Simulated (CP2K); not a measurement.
# NEXAFS of 2-aminothiazole from linear-response TDDFT, part 2 of 2

Where do the core excitations of 2-aminothiazole lie (S L₂,₃ edge), and which settings decide that?

CP2K 2026.2; core excitations of 2-aminothiazole by linear-response TDDFT with core-valence separation.

So far. Step 2 (Geometry): The optimisation converged. Bond lengths (Å): N1–C2 1.383, C2–N3 1.312, C2–S6 1.754, N3–C4 1.379, C4–C5 1.368, C5–S6 1.733, N–H 1.015 to 1.017, C–H 1.085 to 1.088. Step 4 (GW2X correction, S L₂,₃ edge): The lowest line over the strength cut lies at 167.17 eV, against 164.12 eV (PBEh(45%), aug-cc-pVDZ).

### 5. Another functional, S L₂,₃ edge

Level of this step: core excitations by linear-response TDDFT with core-valence separation, all-electron GAPW, PBEh(60%), spin-orbit coupling (CP2K).

Changed: functional from PBEh(45%) to PBEh(60%).

File run.inp:

```
&GLOBAL
  PROJECT mol
  RUN_TYPE ENERGY
  PRINT_LEVEL LOW
  PREFERRED_DIAG_LIBRARY SCALAPACK
&END GLOBAL
&FORCE_EVAL
  &DFT
    BASIS_SET_FILE_NAME EMSL_BASIS_SETS
    POTENTIAL_FILE_NAME POTENTIAL
    AUTO_BASIS RI_XAS MEDIUM
    CHARGE 0
    &MGRID
      CUTOFF 300
      REL_CUTOFF 50
      NGRIDS 5
    &END MGRID
    &QS
      METHOD GAPW
    &END QS
    &POISSON
      PERIODIC NONE
      PSOLVER WAVELET
    &END POISSON
    &SCF
      SCF_GUESS ATOMIC
      EPS_SCF 1.0E-07
      MAX_SCF 60
    &END SCF
    &RELATIVISTIC
      METHOD ZORA
      ZORA_TYPE MP
      TRANSFORMATION ATOM
    &END RELATIVISTIC
    &XC
      &XC_FUNCTIONAL
        &HYB_GGA_XC_PBEH
          _BETA 0.60
        &END HYB_GGA_XC_PBEH
      &END XC_FUNCTIONAL
      &HF
        FRACTION 0.6
        &MEMORY
          MAX_MEMORY 4800
        &END MEMORY
      &END HF
    &END XC
    &XAS_TDP
      &DONOR_STATES
        DEFINE_EXCITED BY_INDEX
        ATOM_LIST 6
        STATE_TYPES 2p
        N_SEARCH 10
        LOCALIZE
      &END DONOR_STATES
      TAMM_DANCOFF T
      N_EXCITED 16
      EXCITATIONS RCS_SINGLET
      EXCITATIONS RCS_TRIPLET
      SOC
      GRID S 150 200
      &KERNEL
        RI_REGION 3
        &XC_FUNCTIONAL
          &HYB_GGA_XC_PBEH
            _BETA 0.60
          &END HYB_GGA_XC_PBEH
        &END XC_FUNCTIONAL
        &EXACT_EXCHANGE
          FRACTION 0.6
        &END EXACT_EXCHANGE
      &END KERNEL
    &END XAS_TDP
    &LOCALIZE
    &END LOCALIZE
  &END DFT
  &SUBSYS
    &CELL
      ABC 14 14 14
      PERIODIC NONE
    &END CELL
    &TOPOLOGY
      &CENTER_COORDINATES
      &END CENTER_COORDINATES
    &END TOPOLOGY
    &COORD
      N     2.072904    0.036650   -0.370554
      C     0.711580   -0.022554   -0.133866
      N    -0.027152    1.040542    0.081395
      C    -1.354059    0.682647    0.196702
      C    -1.639215   -0.650679    0.081585
      S    -0.176378   -1.533559   -0.206729
      H     2.619430   -0.776053   -0.104475
      H     2.484319    0.919641   -0.077718
      H    -2.095010    1.458743    0.379032
      H    -2.596418   -1.155380    0.154630
    &END COORD
    &KIND N
      BASIS_SET aug-cc-pVDZ
      POTENTIAL ALL
    &END KIND
    &KIND C
      BASIS_SET aug-cc-pVDZ
      POTENTIAL ALL
    &END KIND
    &KIND S
      BASIS_SET aug-cc-pVDZ
      POTENTIAL ALL
    &END KIND
    &KIND H
      BASIS_SET aug-cc-pVDZ
      POTENTIAL ALL
    &END KIND
  &END SUBSYS
&END FORCE_EVAL
```

Run with:

```bash
$ OMP_NUM_THREADS=2 cp2k.psmp -i run.inp -o run.out
```

Numbers of over 12 decimals in the logs are rounded to 6 here.

The program printed:

```text
 [... SCF ...]
 Total energy:                                              -625.800546
 [...]
  # Start of calculations for donor state of type 2p for atom   6 of kind S
    The following localized MO(s) have been associated with the donor state(s)
    based on the overlap with the components of a minimal STO basis:
                                             Spin   MO index     overlap(sum)
                                                1          8          1.42627
[...]
1        10      1.000
    Calculations done:
    First singlet XAS excitation energy (eV):                167.284453
    First triplet XAS excitation energy (eV):                166.955726
    First SOC XAS excitation energy (eV):                    166.631434
  !===========================================================================!
  !     End of TDDFPT driven X-rays absorption spectroscopy calculations      !
  !===========================================================================!
 ENERGY| Total FORCE_EVAL ( QS ) energy [hartree]           -625.800546
```

Elapsed: 92 s, on 2 threads of Arm Neoverse V1, shared host; peak memory 2.1 GiB; 2.5 min of CPU time.

The lowest line over the strength cut lies at 166.84 eV, against 164.12 eV (PBEh(45%), aug-cc-pVDZ).

### 6. Another basis, S L₂,₃ edge

Changed: basis from aug-cc-pVDZ to 6-311G**.

File run.inp:

```
&GLOBAL
  PROJECT mol
  RUN_TYPE ENERGY
  PRINT_LEVEL LOW
  PREFERRED_DIAG_LIBRARY SCALAPACK
&END GLOBAL
&FORCE_EVAL
  &DFT
    BASIS_SET_FILE_NAME EMSL_BASIS_SETS
    POTENTIAL_FILE_NAME POTENTIAL
    AUTO_BASIS RI_XAS MEDIUM
    CHARGE 0
    &MGRID
      CUTOFF 300
      REL_CUTOFF 50
      NGRIDS 5
    &END MGRID
    &QS
      METHOD GAPW
    &END QS
    &POISSON
      PERIODIC NONE
      PSOLVER WAVELET
    &END POISSON
    &SCF
      SCF_GUESS ATOMIC
      EPS_SCF 1.0E-07
      MAX_SCF 60
    &END SCF
    &RELATIVISTIC
      METHOD ZORA
      ZORA_TYPE MP
      TRANSFORMATION ATOM
    &END RELATIVISTIC
    &XC
      &XC_FUNCTIONAL
        &HYB_GGA_XC_PBEH
          _BETA 0.45
        &END HYB_GGA_XC_PBEH
      &END XC_FUNCTIONAL
      &HF
        FRACTION 0.45
        &MEMORY
          MAX_MEMORY 4800
        &END MEMORY
      &END HF
    &END XC
    &XAS_TDP
      &DONOR_STATES
        DEFINE_EXCITED BY_INDEX
        ATOM_LIST 6
        STATE_TYPES 2p
        N_SEARCH 10
        LOCALIZE
      &END DONOR_STATES
      TAMM_DANCOFF T
      N_EXCITED 16
      EXCITATIONS RCS_SINGLET
      EXCITATIONS RCS_TRIPLET
      SOC
      GRID S 150 200
      &KERNEL
        RI_REGION 3
        &XC_FUNCTIONAL
          &HYB_GGA_XC_PBEH
            _BETA 0.45
          &END HYB_GGA_XC_PBEH
        &END XC_FUNCTIONAL
        &EXACT_EXCHANGE
          FRACTION 0.45
        &END EXACT_EXCHANGE
      &END KERNEL
    &END XAS_TDP
    &LOCALIZE
    &END LOCALIZE
  &END DFT
  &SUBSYS
    &CELL
      ABC 14 14 14
      PERIODIC NONE
    &END CELL
    &TOPOLOGY
      &CENTER_COORDINATES
      &END CENTER_COORDINATES
    &END TOPOLOGY
    &COORD
      N     2.072904    0.036650   -0.370554
      C     0.711580   -0.022554   -0.133866
      N    -0.027152    1.040542    0.081395
      C    -1.354059    0.682647    0.196702
      C    -1.639215   -0.650679    0.081585
      S    -0.176378   -1.533559   -0.206729
      H     2.619430   -0.776053   -0.104475
      H     2.484319    0.919641   -0.077718
      H    -2.095010    1.458743    0.379032
      H    -2.596418   -1.155380    0.154630
    &END COORD
    &KIND N
      BASIS_SET 6-311G**
      POTENTIAL ALL
    &END KIND
    &KIND C
      BASIS_SET 6-311G**
      POTENTIAL ALL
    &END KIND
    &KIND S
      BASIS_SET 6-311G**
      POTENTIAL ALL
    &END KIND
    &KIND H
      BASIS_SET 6-311G**
      POTENTIAL ALL
    &END KIND
  &END SUBSYS
&END FORCE_EVAL
```

The program printed:

```text
 [... SCF ...]
 Total energy:                                              -625.822348
 [...]
  # Start of calculations for donor state of type 2p for atom   6 of kind S
    The following localized MO(s) have been associated with the donor state(s)
    based on the overlap with the components of a minimal STO basis:
                                             Spin   MO index     overlap(sum)
                                                1          8          1.42263
[...]
1        10      1.000
    Calculations done:
    First singlet XAS excitation energy (eV):                163.721259
    First triplet XAS excitation energy (eV):                163.476649
    First SOC XAS excitation energy (eV):                    163.129942
  !===========================================================================!
  !     End of TDDFPT driven X-rays absorption spectroscopy calculations      !
  !===========================================================================!
 ENERGY| Total FORCE_EVAL ( QS ) energy [hartree]           -625.822348
```

Wall time 65 s (2 threads); peak memory 1.6 GiB; 1.7 min of CPU time.

The lowest line over the strength cut lies at 163.32 eV, against 164.12 eV (PBEh(45%), aug-cc-pVDZ).

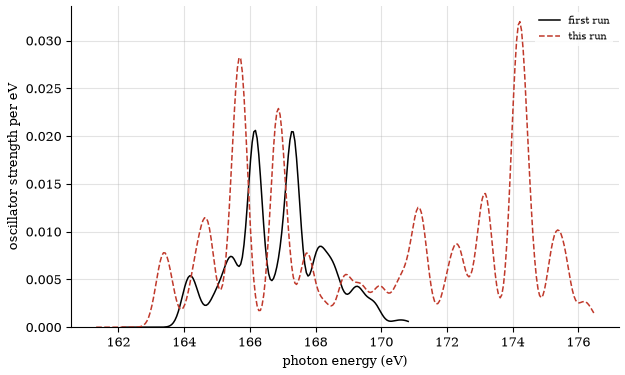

This run beside the first.

### 7. Another input, S L₂,₃ edge

In this try the input is made faulty on purpose, to show what that does.

File run.inp:

```
&GLOBAL
  PROJECT mol
  RUN_TYPE ENERGY
  PRINT_LEVEL LOW
  PREFERRED_DIAG_LIBRARY SCALAPACK
&END GLOBAL
&FORCE_EVAL
  &DFT
    BASIS_SET_FILE_NAME EMSL_BASIS_SETS
    POTENTIAL_FILE_NAME POTENTIAL
    AUTO_BASIS RI_XAS MEDIUM
    CHARGE 0
    &MGRID
      CUTOFF 60
      REL_CUTOFF 50
      NGRIDS 5
    &END MGRID
    &QS
      METHOD GAPW
    &END QS
    &POISSON
      PERIODIC NONE
      PSOLVER WAVELET
    &END POISSON
    &SCF
      SCF_GUESS ATOMIC
      EPS_SCF 1.0E-07
      MAX_SCF 60
    &END SCF
    &RELATIVISTIC
      METHOD ZORA
      ZORA_TYPE MP
      TRANSFORMATION ATOM
    &END RELATIVISTIC
    &XC
      &XC_FUNCTIONAL
        &HYB_GGA_XC_PBEH
          _BETA 0.45
        &END HYB_GGA_XC_PBEH
      &END XC_FUNCTIONAL
      &HF
        FRACTION 0.45
        &MEMORY
          MAX_MEMORY 4800
        &END MEMORY
      &END HF
    &END XC
    &XAS_TDP
      &DONOR_STATES
        DEFINE_EXCITED BY_INDEX
        ATOM_LIST 6
        STATE_TYPES 2p
        N_SEARCH 10
        LOCALIZE
      &END DONOR_STATES
      TAMM_DANCOFF T
      N_EXCITED 16
      EXCITATIONS RCS_SINGLET
      EXCITATIONS RCS_TRIPLET
      SOC
      GRID S 150 200
      &KERNEL
        RI_REGION 3
        &XC_FUNCTIONAL
          &HYB_GGA_XC_PBEH
            _BETA 0.45
          &END HYB_GGA_XC_PBEH
        &END XC_FUNCTIONAL
        &EXACT_EXCHANGE
          FRACTION 0.45
        &END EXACT_EXCHANGE
      &END KERNEL
    &END XAS_TDP
    &LOCALIZE
    &END LOCALIZE
  &END DFT
  &SUBSYS
    &CELL
      ABC 14 14 14
      PERIODIC NONE
    &END CELL
    &TOPOLOGY
      &CENTER_COORDINATES
      &END CENTER_COORDINATES
    &END TOPOLOGY
    &COORD
      N     2.072904    0.036650   -0.370554
      C     0.711580   -0.022554   -0.133866
      N    -0.027152    1.040542    0.081395
      C    -1.354059    0.682647    0.196702
      C    -1.639215   -0.650679    0.081585
      S    -0.176378   -1.533559   -0.206729
      H     2.619430   -0.776053   -0.104475
      H     2.484319    0.919641   -0.077718
      H    -2.095010    1.458743    0.379032
      H    -2.596418   -1.155380    0.154630
    &END COORD
    &KIND N
      BASIS_SET aug-cc-pVDZ
      POTENTIAL ALL
    &END KIND
    &KIND C
      BASIS_SET aug-cc-pVDZ
      POTENTIAL ALL
    &END KIND
    &KIND S
      BASIS_SET aug-cc-pVDZ
      POTENTIAL ALL
    &END KIND
    &KIND H
      BASIS_SET aug-cc-pVDZ
      POTENTIAL ALL
    &END KIND
  &END SUBSYS
&END FORCE_EVAL
```

The program printed:

```text
 [... SCF ...]
 Total energy:                                              -624.435151
 [...]
  # Start of calculations for donor state of type 2p for atom   6 of kind S
    The following localized MO(s) have been associated with the donor state(s)
    based on the overlap with the components of a minimal STO basis:
                                             Spin   MO index     overlap(sum)
                                                1          8          1.11577
[...]
1        10      1.000
    Calculations done:
    First singlet XAS excitation energy (eV):                163.967799
    First triplet XAS excitation energy (eV):                163.272473
    First SOC XAS excitation energy (eV):                    163.158264
  !===========================================================================!
  !     End of TDDFPT driven X-rays absorption spectroscopy calculations      !
  !===========================================================================!
 ENERGY| Total FORCE_EVAL ( QS ) energy [hartree]           -624.435151
```

The job ended after 42 s (2 threads; peak memory 1.2 GiB; 77 s of CPU time).

The input has a fault: the plane-wave cutoff is far too low. The lowest line over the strength cut lies at 163.73 eV, against 164.12 eV (PBEh(45%), aug-cc-pVDZ).

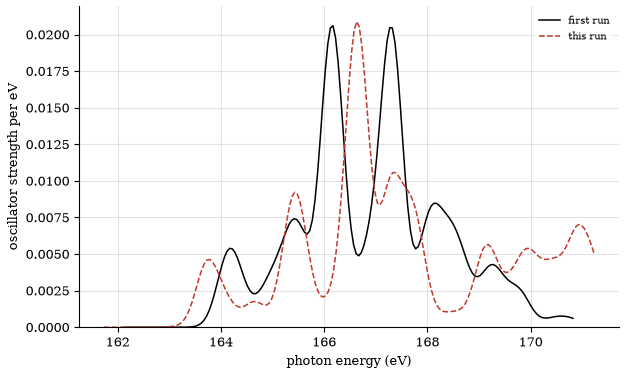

This run beside the first.

### 8. The S L₂,₃ edge level by level

| level | exact exchange (%) | S6 (eV) |
| --- | --- | --- |
| PBEh(45%) | 45 | 164.2 |
| PBEh(60%) | 60 | 166.9 |
| PBEh(45%) + GW2X | 45 | 167.3 |

First maxima of the broadened partial spectra.

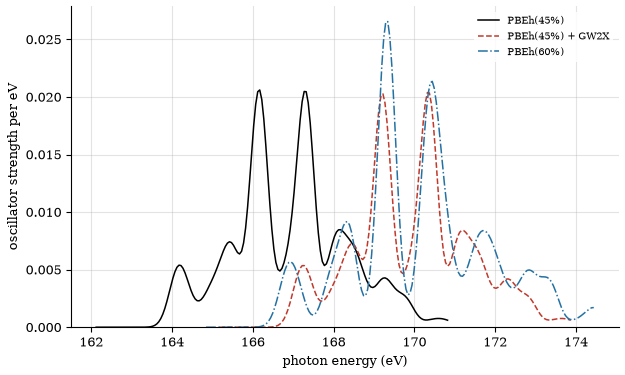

The spectrum at each level.

### 9. Summary of results

```
S L₂,₃ edge, leading lines, PBEh(45%) + GW2X : S6 167.17 eV
```

What this shows: Lines are vertical, at one geometry, with no vibrational structure. GW2X ionisation energies and lines can be off by 1 to 2 eV either way, and a good line position may hide errors that cancel. Rydberg lines, and the discretised continuum above threshold, depend on the basis and the box.

[Banner, clock and machine lines of the logs are left out without a mark of their own.]

[Logs are printed without paths, hosts, clocks, repeated set-up lines and the standing remarks that a program may print on its own settings, such as how far it seeks lower states.]

[Hosts, paths, dates, database ids (printed as entryN), source tags and the programs' standing remarks are cut or masked in the printed files.]
